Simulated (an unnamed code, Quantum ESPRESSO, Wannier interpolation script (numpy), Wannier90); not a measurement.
# Spin Hall response of free-standing triangular W monolayer, spacing 2.74 A, part 3 of 3

Wanted: a Wannier model of free-standing triangular W monolayer, spacing 2.74 A with spin–orbit coupling and its spin Hall conductivity.

Quantum ESPRESSO and Wannier90; PBE, plane waves, spinors with spin–orbit coupling; Wannier interpolation.

So far. Step 8 (Sums over the zone): The model follows the run's bands within 1.5 eV of the Fermi energy to 12 meV r.m.s. and 47 meV at worst, inside the 50 and 400 meV that were set as limits. Step 8 (Sums over the zone): On the meshes from coarse to fine the spin Hall component z:xy at 300 K reads -1.065, -1.064 and -1.064 (hbar/e) e²/h. The last step changes it by under 1 %, so at the Fermi energy the sum has settled for this model.

## (9) Spin Hall conductivity by postw90

Level of this step: PBE plane-wave DFT on spinors with spin-orbit coupling, PseudoDojo norm-conserving fully relativistic potentials; Wannier interpolation, rigid bands, intrinsic parts; majority spin along the axis (Wannier90).

postw90 gives one component by its own formula, as a check of size and sign.

w.win

```
(the same file with)
berry = true
berry_task = shc
shc_method = qiao
berry_kmesh = 66 66 1
shc_alpha = 1
shc_beta = 2
shc_gamma = 3
kubo_adpt_smr = false
kubo_smr_fixed_en_width = 0.05
fermi_energy_min = -1.4036
fermi_energy_max = 0.5964
fermi_energy_step = 0.1
```

Run with:

```
$ OMP_NUM_THREADS=1 mpirun -n 2 postw90.x w > shc.out
```

The program printed:

```text
[excerpt: banners, tables of k-points and intermediate centres left out]
                                    SYSTEM
                                    ------
                              Lattice Vectors (Ang)
                    a_1     2.740000   0.000000   0.000000
                    a_2    -1.370000   2.372910   0.000000
                    a_3     0.000000   0.000000  14.000000
                   Unit Cell Volume:      91.02483  (Ang^3)
                        Reciprocal-Space Vectors (Ang^-1)
                    b_1     2.293133   1.323941  -0.000000
                    b_2     0.000000   2.647882   0.000000
                    b_3     0.000000  -0.000000   0.448799
 *----------------------------------------------------------------------------*
 |   Site       Fractional Coordinate          Cartesian Coordinate (Ang)     |
 +----------------------------------------------------------------------------+
 | w    1   0.00000   0.00000   0.50000   |    0.00000   0.00000   7.00000    |
 *----------------------------------------------------------------------------*
 *-------------------------------- POSTW90 -----------------------------------*
 |  Number of Wannier Functions               :                18             |
 |  Number of electrons per state             :                 1             |
 |  Scissor shift applied to conduction bands :             0.000             |
 |  Number of valence bands                   :       not defined             |
 |  Fermi energy     :      21 steps from   -1.404 to    0.596 eV             |
 |  Output verbosity (1=low, 5=high)          :                 1             |
 |  Timing Level (1=low, 5=high)              :                 1             |
 |  Optimisation (0=memory, 3=speed)          :                 3             |
[... cut ...]
 | Completeness relation is fully satisfied [Eq. (B1), PRB 56, 12847 (1997)]  |
 +----------------------------------------------------------------------------+
 |                  b_k Vectors (Ang^-1) and Weights (Ang^2)                  |
 |                  ----------------------------------------                  |
 |            No.         b_k(x)      b_k(y)      b_k(z)        w_b           |
 |            ---        --------------------------------     --------        |
 +----------------------------------------------------------------------------+
 |                           b_k Directions (Ang^-1)                          |
 |                           -----------------------                          |
 |            No.           x           y           z                         |
 |            ---        --------------------------------                     |
 +----------------------------------------------------------------------------+
 Reading restart information from file w.chk :
 written on   at 22:39:34 ... done
 Reading overlaps from w.mmn in get_AA_R
 Computed and read Wannier centres different. This can happen for guiding_centres=T
 Reading spin matrices from w.spn in get_SS_R : Created
 Reading spin matrices from w.spn in get_SHC_R : Created
 Reading overlaps from w.mmn in get_SHC_R
 Properties calculated in module  b e r r y
   * Spin Hall Conductivity
     Qiao's SHC (Phys.Rev.B 98.214402)
     Fermi energy scan
 Calculation started
 Interpolation grid: 66 66 1
 Using fixed smearing
       fixed smearing width    0.050 eV
 Output data files related to Spin Hall conductivity:
   * w-shc-fermiscan.dat
 All done: postw90 exiting
```

T = 0 K, mesh [66, 66, 1]. Spin Hall conductivity, z:xy against shift of the Fermi energy, zero at the Fermi energy typed for the model:

```
shift of the Fermi energy (eV)  spin Hall conductivity, z:xy ((hbar/e) e²/h)
                        -1.000                                         -1.85
                        -0.900                                        -0.975
                        -0.800                                        -0.761
                        -0.700                                        -0.896
                        -0.600                                         -1.16
                        -0.500                                         -1.42
                        -0.400                                         -1.37
                        -0.300                                         -1.36
                        -0.200                                         -1.28
                        -0.100                                         -1.15
                         0.000                                         -1.01
                         0.100                                        -0.976
                         0.200                                        -0.859
                         0.300                                        -0.758
                         0.400                                        -0.454
                         0.500                                        -0.047
                         0.600                                         0.393
                         0.700                                          1.12
                         0.800                                          1.41
                         0.900                                          1.62
                         1.000                                          1.43
```

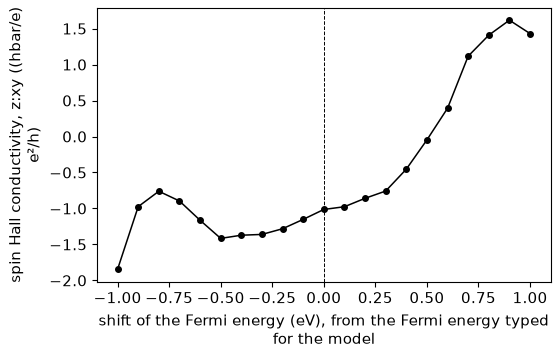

Spin Hall conductivity, z:xy against shift of the Fermi energy.

The scan is centred on the Fermi energy typed for the model. At zero temperature and on this coarse mesh it is a rough check: at zero shift it gives -1.014 against -1.064 from the script's dense sum.

## (10) A check by hand

The log gives -294.5 (ħ/e) × S/cm for a cell 14.00 Å high. A sheet's conductance is that value times the height: -294.5 S/cm × 14.00×10⁻⁸ cm = -4.123×10⁻⁵ S. One quantum is e²/h = 3.874×10⁻⁵ S, so the sheet carries -1.064 (ħ/e) × e²/h, whatever the vacuum.

## (11) Outcome

- state: non-magnetic
- spin Hall conductivity z:xy (spin:current,field) at 300 K: -1.064 (hbar/e) e²/h
- orbital Hall conductivity z:xy at 300 K, atom-centred L of d and f shells and p of p-block atoms: 4.27 (hbar/e) e²/h
- Wannier functions: 18, miss along the path 12 meV r.m.s. near the Fermi energy

What this shows: The spin Hall conductivity z:xy is -1.06 (hbar/e) e²/h. Only the intrinsic part is computed; wherever there are carriers, scattering adds side-jump and skew parts of either sign. The typed moments were lost or fell under 0.15 μB, so the values are those of a state taken as non-magnetic. The atoms were not relaxed.

[Logs and program files are shortened in this print: banners, set-up blocks, solver, clock and traceback lines can be left out without a mark of their own.]

[Logs are printed without paths, hosts, clocks, repeated set-up lines and the standing remarks that a program may print on its own settings, such as how far it seeks lower states.]

[Hosts, paths, dates, database ids (printed as entryN), source tags and the programs' standing remarks are cut or masked in the printed files.]

[Where a cell is said to come from a database of computed structures, the database is the Materials Project.]

[Lattice constants of own cells that a recipe calls measured were typed without a cited source.]

[This study's Quantum ESPRESSO runs used version 7.5.]
